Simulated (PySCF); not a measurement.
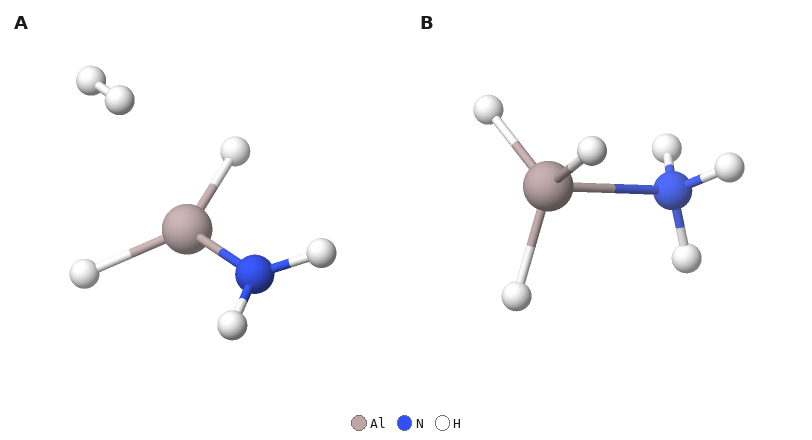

2 stationary structures of one formula. Geometries: PBE0-D4/def2-TZVP. Electronic energies: CCSD(T)/CBS (MP2 limit from def2-TZVPP and def2-QZVPP plus CCSD(T) − MP2) (PySCF 2.14.0), without zero-point energy. No frequency run is at hand to confirm each as a minimum. Each is one conformer, not always the lowest.

### Which structure is the most stable?

B is lowest; A lies 0.371 eV above it (Cs).

Give E(B) − E(A) in eV at these levels too: ωB97M-V/def2-TZVPP; RHF-CCSD(T) (frozen core)/def2-SVP; BHLYP-D4/def2-TZVPP; SPW92 (LDA)/def2-TZVPP; RHF-CCSD(T) (frozen core)/def2-TZVPP; RHF-MP2 (frozen core)/def2-QZVPP; r2SCAN-D4/def2-TZVPP; PBE0-D4/def2-SVP.

```
                               level  E(B) − E(A) (eV)
                  ωB97M-V/def2-TZVPP            −0.399
  RHF-CCSD(T) (frozen core)/def2-SVP            −0.647
                 BHLYP-D4/def2-TZVPP            −0.449
              SPW92 (LDA)/def2-TZVPP            −0.529
RHF-CCSD(T) (frozen core)/def2-TZVPP            −0.421
    RHF-MP2 (frozen core)/def2-QZVPP            −0.316
                r2SCAN-D4/def2-TZVPP            −0.408
                    PBE0-D4/def2-SVP            −0.647
```

Time and hardware: 16 of the runs behind this (PySCF; inputs of 8 atoms) took 2.4 s to 1.8 min of wall time each (median 5.1 s), on 4 threads of Arm Neoverse V1. Among them: PBE0-D4/def2-SVP (2 runs), 2.4 s each; wB97M-V/def2-TZVPP (2 runs), 1.8 min each. Each time covers all that its run computed. The hosts were shared, so the times are rough.
